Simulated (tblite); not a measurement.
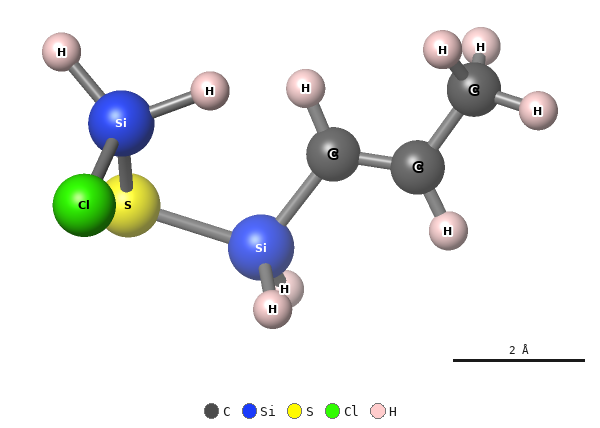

The input geometry (ball-and-stick view, seen at a tilt). Bond lengths as drawn: Cl–Si 2.09 Å, C–C 1.31 to 1.50 Å, C–H 1.09 to 1.13 Å, C–Si 1.85 Å, H–Si 1.44 to 1.49 Å and S–Si 2.14 to 2.17 Å.

**C$_{3}$H$_{9}$ClSSi$_{2}$: geometry relaxation (part 1 of 3)**

C$_{3}$H$_{9}$ClSSi$_{2}$, computed with GFN2-xTB geometry optimisation, gas phase (tblite 0.8.0).

It belongs to a series of runs on one base structure; here: constitutional isomer.

## The program's output
```
step      E/eV     max force
  0    -607.38329    1.642
  1    -607.49907    1.031
  2    -607.55317    0.625
  3    -607.57854    0.398
  4    -607.60417    0.343
  5    -607.61943    0.342
  6    -607.64019    0.371
  7    -607.65713    0.358
  8    -607.67590    0.291
  9    -607.68901    0.305
 10    -607.69824    0.231
 11    -607.70434    0.233
 12    -607.70948    0.234
 13    -607.71377    0.168
 14    -607.71692    0.119
 15    -607.71896    0.102
 16    -607.72058    0.110
 17    -607.72223    0.127
 18    -607.72381    0.092
 19    -607.72507    0.086
 20    -607.72602    0.086
 21    -607.72696    0.086
 22    -607.72828    0.101
 23    -607.73015    0.110
 24    -607.73229    0.118
 25    -607.73411    0.107
 26    -607.73550    0.082
 27    -607.73678    0.105
 28    -607.73796    0.087
 29    -607.73897    0.079
 30    -607.73992    0.096
 31    -607.74101    0.095
 32    -607.74231    0.117
 33    -607.74352    0.089
 34    -607.74434    0.061
 35    -607.74494    0.070
 36    -607.74561    0.082
 37    -607.74645    0.089
 38    -607.74743    0.084
 39    -607.74842    0.089
 40    -607.74936    0.084
 41    -607.75041    0.080
 42    -607.75186    0.107
 43    -607.75399    0.139
 44    -607.75665    0.143
 45    -607.75916    0.144
 46    -607.76149    0.166
 47    -607.76201    0.286
 48    -607.76673    0.156
 49    -607.76984    0.107
 50    -607.77304    0.140
 51    -607.77442    0.097
 52    -607.77554    0.128
 53    -607.77699    0.102
 54    -607.77984    0.145
 55    -607.78447    0.182
 56    -607.78748    0.231
 57    -607.78577    0.358
 58    -607.79087    0.114
 59    -607.79209    0.107
 60    -607.79521    0.147
 61    -607.79643    0.082
 62    -607.79792    0.101
 63    -607.79919    0.109
 64    -607.80049    0.088
 65    -607.80141    0.077
 66    -607.80228    0.082
 67    -607.80304    0.076
 68    -607.80393    0.069
 69    -607.80483    0.071
 70    -607.80559    0.072
 71    -607.80620    0.069
 72    -607.80687    0.064
 73    -607.80782    0.089
 74    -607.80903    0.105
 75    -607.81015    0.102
 76    -607.81134    0.074
 77    -607.81215    0.054
 78    -607.81269    0.046
 79    -607.81296    0.041
 80    -607.81321    0.034
 81    -607.81341    0.034
 82    -607.81363    0.042
 83    -607.81384    0.045
 84    -607.81403    0.035
 85    -607.81416    0.026
 86    -607.81424    0.023
 87    -607.81429    0.024
 88    -607.81435    0.025
 89    -607.81442    0.019
 90    -607.81448    0.015
 91    -607.81452    0.013
 92    -607.81454    0.013
 93    -607.81457    0.014
 94    -607.81462    0.013
 95    -607.81466    0.012
 96    -607.81469    0.013
 97    -607.81471    0.020
 98    -607.81475    0.016
 99    -607.81480    0.017
100    -607.81488    0.019
101    -607.81497    0.019
102    -607.81503    0.020
103    -607.81509    0.018
104    -607.81516    0.019
105    -607.81526    0.024
106    -607.81538    0.023
107    -607.81550    0.029
108    -607.81563    0.033
109    -607.81578    0.031
110    -607.81593    0.033
111    -607.81612    0.037
112    -607.81635    0.037
113    -607.81668    0.038
114    -607.81706    0.039
115    -607.81739    0.040
116    -607.81763    0.026
117    -607.81780    0.031
118    -607.81799    0.039
119    -607.81824    0.042
120    -607.81861    0.033
121    -607.81881    0.025
122    -607.81893    0.032
123    -607.81899    0.022
124    -607.81909    0.023
125    -607.81920    0.024
126    -607.81934    0.024
127    -607.81947    0.025
128    -607.81962    0.030
129    -607.81975    0.035
130    -607.81993    0.037
131    -607.82019    0.039
132    -607.82047    0.041
133    -607.82073    0.032
134    -607.82093    0.038
135    -607.82100    0.034
136    -607.82114    0.031
137    -607.82126    0.028
138    -607.82152    0.036
139    -607.82179    0.052
140    -607.82209    0.052
141    -607.82236    0.032
142    -607.82250    0.027
143    -607.82261    0.027
144    -607.82274    0.026
145    -607.82314    0.037
146    -607.82333    0.044
147    -607.82380    0.054
148    -607.82428    0.057
149    -607.82473    0.054
150    -607.82508    0.069
151    -607.82548    0.061
152    -607.82597    0.048
153    -607.82650    0.049
154    -607.82687    0.054
155    -607.82722    0.041
156    -607.82745    0.039
157    -607.82767    0.041
158    -607.82792    0.051
159    -607.82828    0.051
160    -607.82858    0.080
161    -607.82918    0.065
162    -607.82967    0.041
163    -607.83007    0.060
164    -607.83033    0.053
165    -607.83070    0.049
166    -607.83141    0.098
167    -607.83196    0.107
168    -607.83280    0.076
169    -607.83295    0.145
170    -607.83424    0.060
171    -607.83483    0.056
172    -607.83400    0.182
173    -607.83576    0.055
174    -607.83611    0.056
175    -607.83576    0.129
176    -607.83683    0.043
177    -607.83705    0.041
178    -607.83739    0.073
179    -607.83765    0.038
180    -607.83780    0.025
181    -607.83798    0.030
182    -607.83810    0.030
183    -607.83826    0.029
184    -607.83843    0.044
185    -607.83857    0.035
186    -607.83871    0.020
187    -607.83880    0.017
188    -607.83885    0.011
189    -607.83887    0.009
```

## Trajectory as extended XYZ (Å, eV, eV/Å), 30 of the 190 frames kept, from step=0 to step=189
```
16
Properties=species:S:1:pos:R:3:forces:R:3 step=0 energy=-607.38329
C     2.5741    1.0333   -0.2952    0.0310   1.2320   1.0850
C     1.7811   -0.1166    0.2597    1.0460   0.9420  -0.4270
C     0.5779   -0.3100   -0.2239   -0.9630  -0.1390  -0.6060
Si   -0.4403   -1.7082    0.4191   -0.1170  -0.0620   1.0930
S    -2.4030   -1.5956   -0.4302   -0.4090   0.0890  -0.4190
Si   -2.9480    0.5000   -0.3298    0.1730  -0.0310   1.1560
Cl   -3.9743    0.7442    1.4719    0.4440  -0.0140  -0.8990
H     2.9396    0.8460   -1.3003    0.1700  -0.1380   0.1320
H     1.9083    1.9432   -0.3609    0.6170  -0.8740   0.0100
H     3.4000    1.3073    0.4011   -0.3750  -0.2440  -0.7290
H     2.2302   -0.7383    1.0307   -0.1880   0.1560  -0.2810
H     0.1706    0.3575   -1.0037    0.4820  -0.3790   0.4260
H    -0.6207   -1.4431    1.8772    0.0010  -0.2460  -0.3660
H     0.2297   -2.9858    0.2101   -0.3190  -0.0780  -0.1340
H    -1.6940    1.2719   -0.2733   -0.4060  -0.0720   0.0760
H    -3.7388    0.9031   -1.4637   -0.1870  -0.1440  -0.1160
16
Properties=species:S:1:pos:R:3:forces:R:3 step=7 energy=-607.65713
C     2.6010    1.0909   -0.2720    0.0590   0.0040  -0.1250
C     1.7899   -0.0586    0.2206    0.1310  -0.0050   0.0930
C     0.5765   -0.3398   -0.2314    0.0390   0.1290   0.0140
Si   -0.4765   -1.7079    0.4772    0.1120   0.0400   0.1810
S    -2.4127   -1.5886   -0.4921    0.0840  -0.1410  -0.0520
Si   -2.9330    0.4721   -0.2884    0.0340   0.0150   0.2130
Cl   -3.9542    0.7658    1.4110   -0.0620   0.0200   0.1030
H     2.9927    0.8459   -1.2613    0.0160   0.1100   0.0010
H     1.9475    1.9606   -0.3664    0.2490   0.0220  -0.0350
H     3.4504    1.3178    0.3735   -0.2140  -0.0080  -0.0120
H     2.2250   -0.6915    0.9720    0.1720  -0.0770   0.2010
H     0.1978    0.3166   -1.0002   -0.1830  -0.0180  -0.1560
H    -0.6497   -1.4896    1.9241   -0.0640  -0.1000  -0.1820
H     0.1189   -3.0068    0.1816   -0.2480  -0.0390  -0.0240
H    -1.7402    1.2901   -0.2405    0.1020   0.0980   0.0530
H    -3.7408    0.8319   -1.4190   -0.2260  -0.0490  -0.2730
16
Properties=species:S:1:pos:R:3:forces:R:3 step=13 energy=-607.71377
C     2.6286    1.1002   -0.2870    0.0620   0.1310   0.0440
C     1.8129   -0.0401    0.2204   -0.0310   0.0300  -0.0400
C     0.5925   -0.3270   -0.2170   -0.0040  -0.0520  -0.0130
Si   -0.4664   -1.6949    0.4935   -0.0790  -0.0710  -0.0200
S    -2.3794   -1.5873   -0.5210   -0.0050   0.1610   0.0480
Si   -2.9397    0.4688   -0.2739    0.0450  -0.0240  -0.0680
Cl   -3.9654    0.7788    1.4205   -0.0550  -0.0280   0.0980
H     3.0365    0.8718   -1.2683    0.0710  -0.0550  -0.0790
H     2.0196    1.9966   -0.3890   -0.0640  -0.0140  -0.0440
H     3.4510    1.3272    0.3834    0.0760  -0.0360   0.0290
H     2.2608   -0.6611    0.9826    0.0260   0.0390   0.0730
H     0.1766    0.2752   -1.0193    0.0630   0.0200   0.0570
H    -0.6913   -1.5378    1.9309   -0.0020   0.0110  -0.0320
H    -0.0160   -3.0361    0.1614    0.0090  -0.0670  -0.0110
H    -1.7551    1.3160   -0.2057   -0.0780  -0.0260  -0.0150
H    -3.7726    0.7586   -1.4230   -0.0330  -0.0160  -0.0270
16
Properties=species:S:1:pos:R:3:forces:R:3 step=20 energy=-607.72602
C     2.6461    1.1084   -0.2932    0.0010  -0.0140   0.0270
C     1.8261   -0.0295    0.2245   -0.0070  -0.0200   0.0070
C     0.6096   -0.3390   -0.2114   -0.0040   0.0110   0.0200
Si   -0.4650   -1.7114    0.4851   -0.0090   0.0350  -0.0380
S    -2.3806   -1.5572   -0.5222    0.0130   0.0230   0.0050
Si   -2.9667    0.4858   -0.2708    0.0190  -0.0420  -0.0240
Cl   -3.9811    0.7633    1.4435   -0.0130  -0.0110  -0.0190
H     3.0681    0.8667   -1.2686   -0.0030  -0.0400  -0.0050
H     2.0301    1.9991   -0.4135    0.0400  -0.0210  -0.0100
H     3.4674    1.3257    0.3845   -0.0120   0.0600  -0.0120
H     2.2771   -0.6249    1.0064    0.0140  -0.0140   0.0200
H     0.1918    0.2709   -1.0072    0.0360  -0.0400  -0.0050
H    -0.7020   -1.5457    1.9191    0.0200  -0.0080  -0.0130
H    -0.0490   -3.0678    0.1517    0.0010   0.0370  -0.0040
H    -1.7804    1.3286   -0.2057   -0.0820   0.0180  -0.0170
H    -3.7989    0.7360   -1.4338   -0.0120   0.0250   0.0680
16
Properties=species:S:1:pos:R:3:forces:R:3 step=26 energy=-607.73550
C     2.6679    1.1012   -0.2941    0.0100  -0.0070  -0.0050
C     1.8480   -0.0278    0.2510    0.0170   0.0420   0.0060
C     0.6370   -0.3470   -0.1970    0.0390   0.0330  -0.0090
Si   -0.4661   -1.7118    0.4668    0.0660   0.0440   0.0100
S    -2.3815   -1.5381   -0.5356    0.0290  -0.0400  -0.0370
Si   -3.0014    0.4852   -0.2644   -0.0500   0.0500   0.0000
Cl   -4.0129    0.7335    1.4561   -0.0010  -0.0180   0.0050
H     3.1012    0.8220   -1.2554   -0.0140  -0.0180   0.0100
H     2.0557    1.9873   -0.4525   -0.0470  -0.0360  -0.0500
H     3.4827    1.3663    0.3738   -0.0010  -0.0540   0.0540
H     2.3025   -0.5994    1.0508   -0.0590  -0.0080  -0.0320
H     0.2363    0.2509   -1.0104    0.0250  -0.0050  -0.0120
H    -0.6942   -1.5565    1.8985   -0.0190   0.0020   0.0800
H    -0.0730   -3.0731    0.1324    0.0150   0.0120  -0.0360
H    -1.8544    1.3758   -0.2241    0.0390   0.0130   0.0080
H    -3.8555    0.7406   -1.4073   -0.0480  -0.0100   0.0080
16
Properties=species:S:1:pos:R:3:forces:R:3 step=33 energy=-607.74352
C     2.6897    1.0886   -0.2934    0.0390   0.0040  -0.0570
C     1.8654   -0.0194    0.2740    0.0050  -0.0120  -0.0040
C     0.6641   -0.3419   -0.1922   -0.0350  -0.0080   0.0010
Si   -0.4498   -1.6947    0.4686   -0.0750  -0.0330   0.0340
S    -2.3558   -1.5058   -0.5604    0.0070   0.0010  -0.0200
Si   -3.0413    0.4951   -0.2644   -0.0190   0.0090   0.0500
Cl   -4.0418    0.6912    1.4729    0.0350  -0.0130  -0.0080
H     3.1407    0.7696   -1.2328    0.0550  -0.0320  -0.0180
H     2.0681    1.9536   -0.5145    0.0000   0.0300   0.0100
H     3.4883    1.3818    0.3806   -0.0020   0.0190   0.0480
H     2.3021   -0.5790    1.0892   -0.0150  -0.0080   0.0310
H     0.2915    0.2387   -1.0293   -0.0440   0.0200  -0.0270
H    -0.6924   -1.5660    1.9067    0.0140   0.0020  -0.0500
H    -0.0793   -3.0550    0.0949    0.0280   0.0470   0.0150
H    -1.9158    1.4154   -0.2367    0.0160   0.0010   0.0060
H    -3.9414    0.7368   -1.3745   -0.0120  -0.0260  -0.0130
16
Properties=species:S:1:pos:R:3:forces:R:3 step=39 energy=-607.74842
C     2.7071    1.0757   -0.3012   -0.0030   0.0080   0.0410
C     1.8651   -0.0194    0.2726   -0.0180   0.0240   0.0050
C     0.6611   -0.3334   -0.1934   -0.0110   0.0240  -0.0090
Si   -0.4610   -1.6793    0.4697    0.0230  -0.0010  -0.0120
S    -2.3462   -1.4862   -0.5885   -0.0300   0.0070   0.0130
Si   -3.0601    0.5036   -0.2583    0.0480  -0.0610  -0.0280
Cl   -4.0378    0.6642    1.4904    0.0080   0.0010   0.0460
H     3.1910    0.7356   -1.2193   -0.0120   0.0270   0.0690
H     2.0865    1.9376   -0.5451    0.0460  -0.0350  -0.0680
H     3.4782    1.3891    0.3979    0.0100  -0.0240  -0.0100
H     2.2820   -0.5673    1.1074    0.0020   0.0030  -0.0250
H     0.2953    0.2364   -1.0421   -0.0130   0.0110  -0.0030
H    -0.6916   -1.5661    1.9093   -0.0260   0.0160  -0.0370
H    -0.0591   -3.0251    0.0830   -0.0020  -0.0110   0.0160
H    -1.9353    1.4276   -0.2367   -0.0370   0.0000  -0.0050
H    -3.9828    0.7158   -1.3570    0.0150   0.0110   0.0090
16
Properties=species:S:1:pos:R:3:forces:R:3 step=46 energy=-607.76149
C     2.7886    1.0341   -0.2954    0.0260   0.0040  -0.0660
C     1.8602    0.0217    0.2959    0.0350   0.0040  -0.0680
C     0.6650   -0.2801   -0.2025    0.0500   0.0240  -0.0410
Si   -0.4745   -1.6238    0.4302    0.0660   0.0230  -0.0230
S    -2.3263   -1.4297   -0.6850   -0.0160  -0.0090   0.0400
Si   -3.1495    0.4893   -0.2262    0.0140  -0.0100  -0.0250
Cl   -4.0099    0.5339    1.5929    0.0310  -0.0170   0.0200
H     3.4077    0.5789   -1.0718   -0.0290  -0.1130   0.0580
H     2.2324    1.8392   -0.7771    0.0530  -0.0080   0.1340
H     3.4675    1.4308    0.4585   -0.1380   0.0840  -0.0390
H     2.2253   -0.4962    1.1754   -0.0400   0.0110  -0.0630
H     0.3356    0.2389   -1.0984    0.0600   0.0750   0.0380
H    -0.7322   -1.5493    1.8620   -0.0680   0.0430   0.0470
H    -0.0185   -2.9490    0.0390   -0.0420  -0.0780  -0.0150
H    -2.1186    1.5174   -0.2566    0.0050  -0.0450   0.0000
H    -4.1605    0.6528   -1.2524   -0.0070   0.0100   0.0020
16
Properties=species:S:1:pos:R:3:forces:R:3 step=52 energy=-607.77554
C     2.8059    1.0226   -0.2943    0.0160   0.0180  -0.0180
C     1.8401    0.0370    0.2727    0.0270  -0.0120  -0.0060
C     0.6441   -0.2425   -0.2336    0.0200  -0.0160   0.0060
Si   -0.4678   -1.6050    0.4135   -0.0610   0.0170  -0.0260
S    -2.3312   -1.4538   -0.6897   -0.0130  -0.0090  -0.0190
Si   -3.1503    0.4608   -0.2160   -0.0180   0.0340   0.0070
Cl   -3.9454    0.5002    1.6349    0.0070  -0.0250  -0.0180
H     3.4703    0.5085   -0.9963   -0.0540   0.0850   0.0790
H     2.2939    1.8223   -0.8290    0.0270  -0.0880  -0.0110
H     3.4213    1.4539    0.4924   -0.0040   0.0240  -0.0250
H     2.1811   -0.4990    1.1484    0.0330  -0.0340  -0.0010
H     0.3208    0.2993   -1.1167    0.0100   0.0150   0.0110
H    -0.7820   -1.5055    1.8367    0.0320   0.0250  -0.0080
H     0.0045   -2.9376    0.0502   -0.0490   0.0270   0.0160
H    -2.1391    1.5060   -0.2578    0.0580  -0.0380  -0.0170
H    -4.1739    0.6420   -1.2268   -0.0290  -0.0230   0.0300
```

Time and hardware: the GFN2-xTB geometry optimisation behind this (16 atoms in its input) took 1.7 s on one thread of Arm Neoverse V2, with a peak memory of 0.18 GiB. The host was shared with other jobs, which can slow a run.
